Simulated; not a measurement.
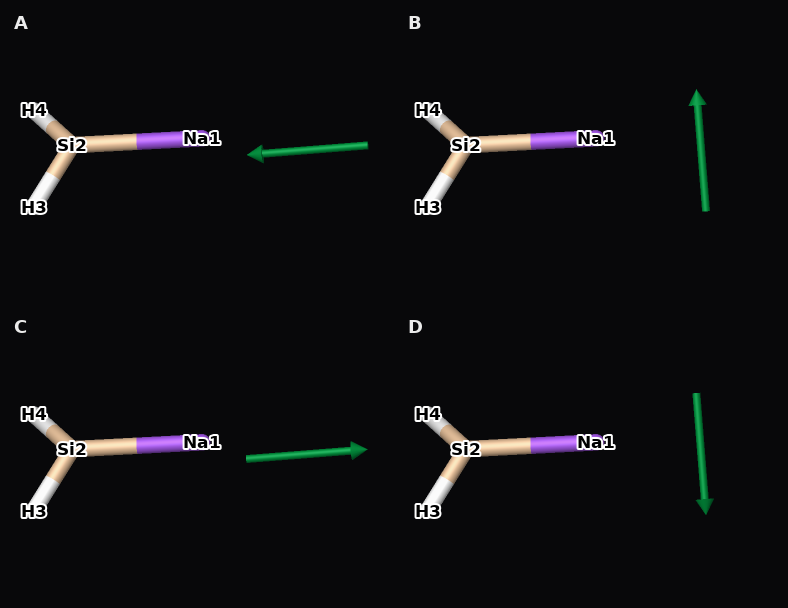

The same molecule four times, each with an arrow. State: neutral, doublet. The computed structure is the end point of a PBE0-D4/def2-TZVP optimisation. No frequency run is at hand to confirm it as a minimum. Properties computed with UKS PBE0-D4/def2-TZVP.

**Which arrow points along the dipole moment, from the negative to the positive end?**

C. The dipole moment is 7.67 D; it points from the side of H3, H4 to the side of Na1 (the outermost atoms at the two ends).

Timing: the PBE0-D4/def2-TZVP relaxation behind this (4 atoms in its input) needed 14 s on 2 threads of Arm Neoverse V1. The host was shared, and the program was a development build.
